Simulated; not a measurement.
# Infrared and Raman lines of PbO₂

A single layer of PbO₂ with a hexagonal cell, 2.1 Å from its lowest to its highest nuclei, a = 3.342 Å in the plane. Zone-centre modes computed with LDA by linear response. Each line is drawn with a width of 8 cm⁻¹, chosen for the plot; the lines are those of transverse modes.

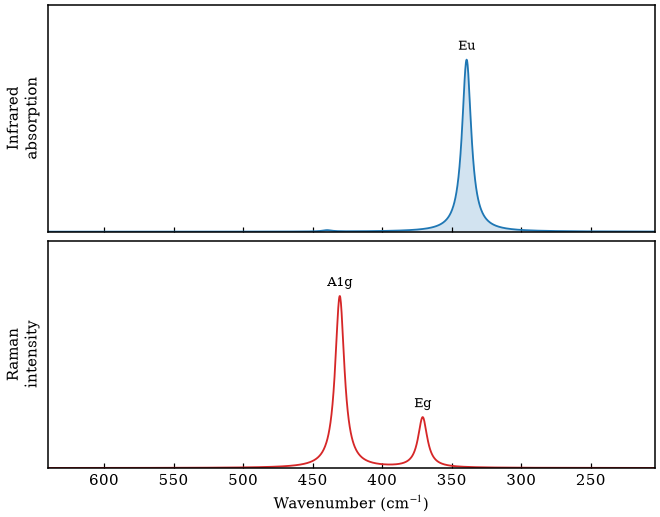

Of the 9 modes at the zone centre three are acoustic. The other 6 lie at four frequencies. Only the Eu mode at 339.3 cm⁻¹ shows in the infrared spectrum. In the Raman spectrum the A1g mode at 430.5 cm⁻¹ stands out. No mode appears in both spectra, as must be in a crystal with inversion symmetry.

| frequency (cm⁻¹) | modes | symmetry | infrared (strongest = 100) | Raman (strongest = 100) |
| --- | --- | --- | --- | --- |
| 339.3 | 2 | Eu | 100 | 0 |
| 370.9 | 2 | Eg | 0 | 29 |
| 430.5 | 1 | A1g | 0 | 100 |
| 439.6 | 1 | A2u | 0.8 | 0 |

Measured cost: 3.7 min on 8 threads of Arm Neoverse V1, shared host (DFPT phonons and Raman tensors, LDA, PbO2, 3 atoms, k-mesh 12×12×1, cutoff 420 eV).
